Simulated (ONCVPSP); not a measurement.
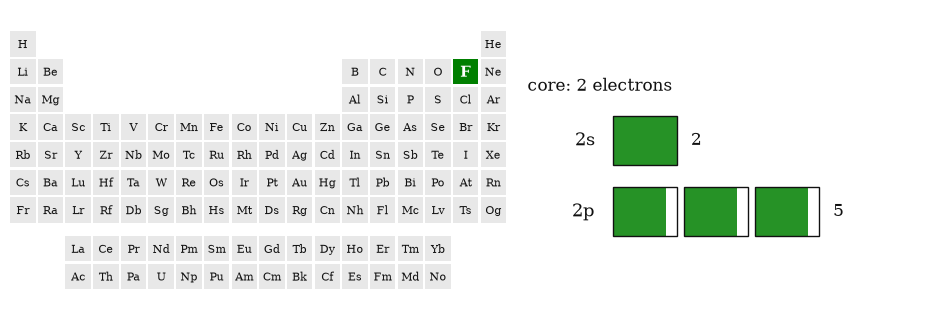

Fig. 1: Left, the place of fluorine in the periodic table; right, the valence shells of the reference configuration: a box for each of the 2l + 1 orbitals, shaded by the share of the shell that is filled, with the electron count at the right.

**F: pseudopotential generation**

Fluorine (F, Z = 9), core [He], reference valence 2s2 2p5, valence charge 7. Level asked for: ONCV potential, LDA (Perdew-Zunger), scalar-relativistic, made with ONCVPSP 4.0.1.

**Input**
```
# ATOM AND REFERENCE CONFIGURATION
# atsym  z   nc   nv     iexc    psfile
  F 9.00    1    2        3      upf
#
#   n    l    f
    1    0    2.00
    2    0    2.00
    2    1    5.00
#
# PSEUDOPOTENTIAL AND OPTIMIZATION
# lmax
    2
#
#   l,   rc,      ep,       ncon, nbas, qcut
    0    0.65    0.00    4    6   12.80
    1    1.75    0.00    5    9    9.30
    2    1.85    0.11    4    6    5.20
#
# LOCAL POTENTIAL
# lloc, lpopt,  rc(5),   dvloc0
    4    5    0.65    4.00
#
# VANDERBILT-KLEINMAN-BYLANDER PROJECTORs
# l, nproj, debl
    0    2    3.50
    1    2    2.80
    2    2    3.50
#
# MODEL CORE CHARGE
# icmod, fcfact, rcfact
    3    2.50    1.20
#
# LOG DERIVATIVE ANALYSIS
# epsh1, epsh2, depsh
   -3.00    5.00    0.02
#
# OUTPUT GRID
# rlmax, drl
    6.00    0.01
#
# TEST CONFIGURATIONS
# ncnf
    4
# nvcnf
#   n    l    f
    2
    2    0    2.00
    2    1    4.00
#
    2
    2    0    2.00
    2    1    3.00
#
    2
    2    0    2.00
    2    1    2.00
#
    2
    2    0    2.00
    2    1    4.50
#
```

Hardware: 1 CPU thread, shared host.

Command:
```bash
oncvpsp.x < F.dat > F.out
```

**The program's output (extracts)**
```
ONCVPSP  (Optimized Norm-Conservinng Vanderbilt PSeudopotential)
scalar-relativistic version 4.0.1

ONCVPSP  (Optimized Norm-Conservinng Vanderbilt PSeudopotential)
scalar-relativistic version 4.0.1 03/01/2019

While it is not required under the terms of the GNU GPL, it is
suggested that you cite D. R. Hamann, Phys. Rev. B 88, 085117 (2013)
in any publication utilizing these pseudopotentials.

test_data: must have ncon+3 <= nbas <= ncon+5, l=   0
 for nproj=2
test_data: must have ncon+3 <= nbas <= ncon+5, l=   2
 for nproj=2
ERROR: test_data found   2 ERROR; stopping
```

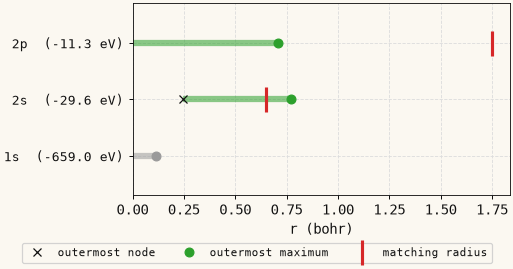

Fig. 2: Outer shells of the all-electron reference atom: each bar runs from the outermost node (or the nucleus) to the outermost maximum of u(r); the tick is the radius chosen for the pseudo-wave. Shells without a tick have no pseudo-wave of their own. Levels, nodes and maxima are from ld1.x, scalar-relativistic.

- Radii against the shells: 2s: 0.65 bohr, between node and maximum; 2p: 1.75 bohr, outside the maximum.

**What the run reported**

- outcome: refused by the program

**Diagnosis**

The generator stopped with the message “test_data: must have ncon+3 <= nbas <= ncon+5, l= 0”. In words: the input breaks a rule of the program on the basis size: nbas must lie between ncon + 3 and ncon + 5.

Timing: the ONCVPSP run behind this lasted 0.01 s of wall time on one thread (processor not recorded).
